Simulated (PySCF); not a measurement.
**C2H9AlO3Si: density, localisation and related maps**

Input file:

```
{"job": {"kind": "nmr", "xc": "PBE0", "basis": {"default": "pcSseg-1", "Al": "pcSseg-2"}}, "charge": 0, "multiplicity": 1}
Al    -0.056873     0.151699     0.163188
O     -0.975996    -1.153666     0.705239
C     -1.180307    -2.480659     0.352059
O     -0.168096     1.630619     0.955790
C     -0.888059     2.189254     2.003858
O      0.976264    -0.009602    -1.161236
Si     2.061491     0.235661    -2.371995
H     -2.236967    -2.654674     0.079859
H     -0.559103    -2.800134    -0.505513
H     -0.946727    -3.149704     1.199468
H     -1.555136     1.463191     2.503868
H     -1.513325     3.025919     1.644237
H     -0.204282     2.597621     2.768963
H      1.375659     0.164809    -3.698505
H      2.716290     1.573724    -2.245149
H      3.120835    -0.817987    -2.327690
```

Command:

```sh
OMP_NUM_THREADS=1 python probes_run.py task.json out
```

Geometry: PBE0-D3(BJ)/def2-SVP.

All numbers below come from PBE0/pcSseg-1 Al:pcSseg-2, SCF density, gas phase, non-relativistic (PySCF).

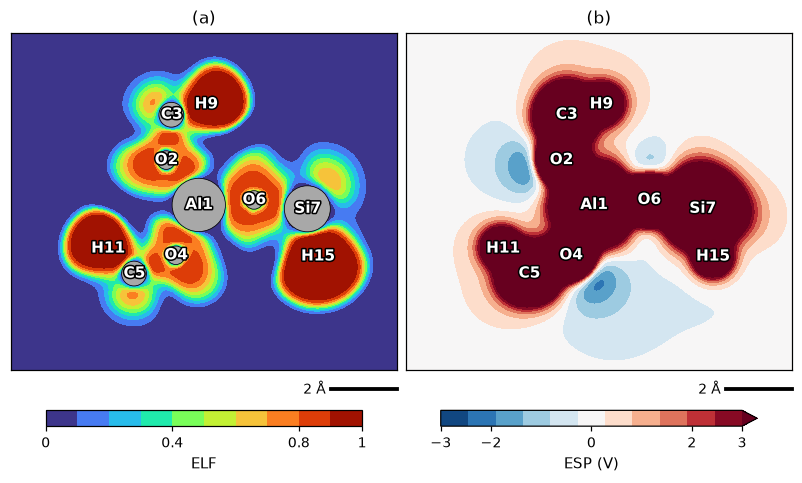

Figure 1. (a) electron localisation function; (b) molecular electrostatic potential on the plane of atoms O2, C3 and H9. Grey discs cover the atomic cores in the ELF map.

Interpret the plot.

The section cuts through Al, O, C, Si and H sites. C–O (1.39 Å): the ELF peaks at about 0.90 between the atoms; a shared but strongly polarised pair. Si–O (1.64 Å): the ELF peaks at about 0.85 between the atoms; a polar covalent bond. Al–O (1.68 Å): the ELF peaks at about 0.85 in the valence shell of O, 0.6 Å from its nucleus, and is about 0.45 at the midpoint. C–H (1.11 Å): the ELF climbs to about 1 towards the hydrogen, as it does in any bond to H; a covalent bond by its length. Si–H (1.50 Å): the ELF climbs to about 1 towards the hydrogen. The ELF also peaks beside O4, O6 and O2, away from the bonds: lone-pair regions. In this plane, outside the dense part of the molecule, the potential is most negative (−2.0 V) near O4.

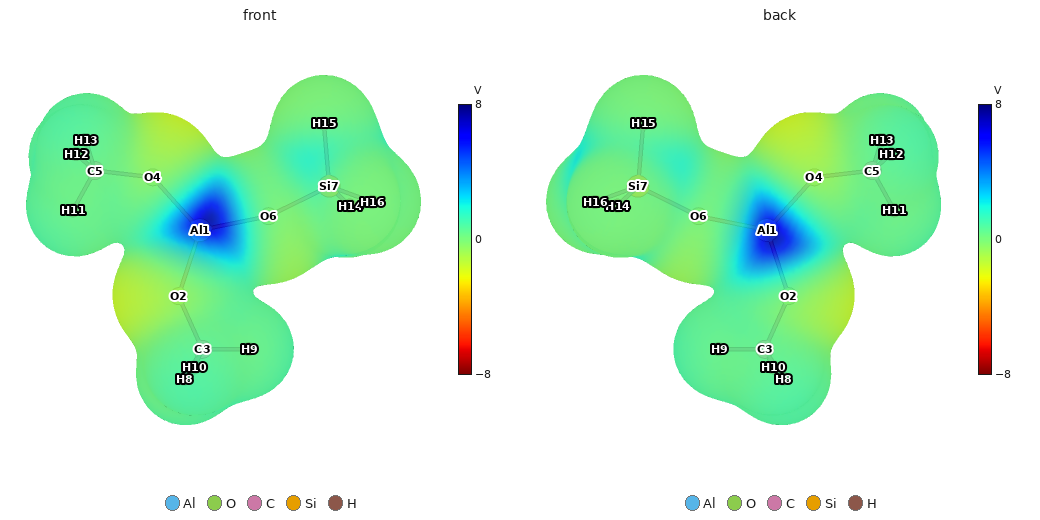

Figure 2. The molecular electrostatic potential painted on the density surface at 0.004 e/bohr³, seen from the front and from behind; red is negative and blue positive.

Describe the electrostatic potential map.

The most negative region (about −1.6 V) lies over O4, the most positive (about +6.6 V) over Al1. O4 is a likely acceptor of a hydrogen bond.

What dipole moment does the calculation give?

Its dipole moment is 1.02 D.

Run time: the PBE0/pcSseg-1 Al:pcSseg-2 NMR shielding run behind this (16 atoms in its input) took 32 s of wall time on one thread of AMD EPYC 7R43, with a peak memory of 1 GiB. The host was shared, so the time is rough.
